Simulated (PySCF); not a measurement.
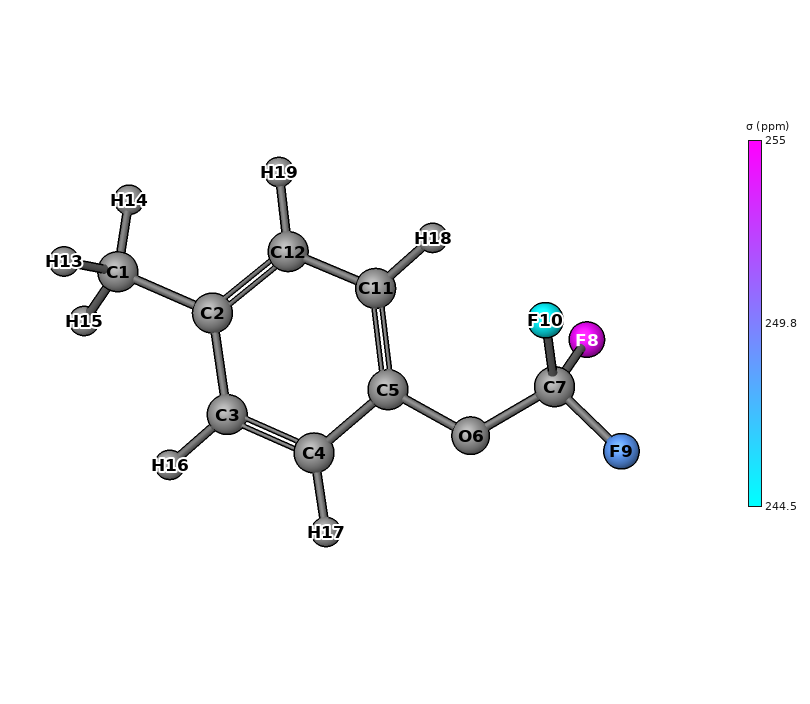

Atoms are coloured by their isotropic NMR shieldings (F only, the others grey). Computed geometry: PBE0-D3(BJ)/def2-SVP optimisation. No frequency run is at hand to confirm it as a minimum. Properties computed with GIAO PBE0/pcSseg-1 NMR shielding, non-relativistic, IEF-PCM acetone (PySCF 2.14.0).

List the isotropic NMR shieldings of the F atoms.

```json
{"atom": "F8", "σ (ppm)": "254.5"}
{"atom": "F9", "σ (ppm)": "248.4"}
{"atom": "F10", "σ (ppm)": "244.9"}
```

Timing: the PBE0/pcSseg-1 NMR shielding run behind this (19 atoms in its input) took 2.5 min on one thread (processor not recorded).
